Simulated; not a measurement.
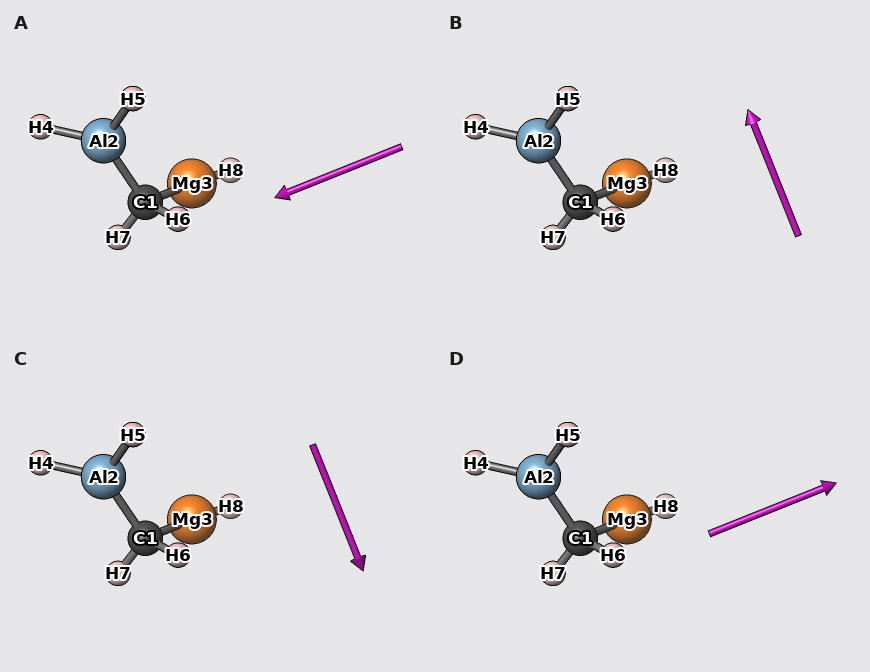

The same molecule four times, each with an arrow. The geometry was computed by an optimisation with PBE0-D4/def2-TZVP. No frequency run is at hand to confirm it as a minimum. Properties computed with RKS PBE0-D4/def2-TZVP.

**Which arrow points along the dipole moment, from the negative to the positive end?**

C. The dipole moment is 1.49 D; it points from the side of H4, H5 to the side of H6, H7, H8 (the outermost atoms at the two ends).

The PBE0-D4/def2-TZVP run behind this (8 atoms in its input) took 15 s of wall time on 2 threads of Arm Neoverse V1. The host was shared with other jobs. The program was a development build.
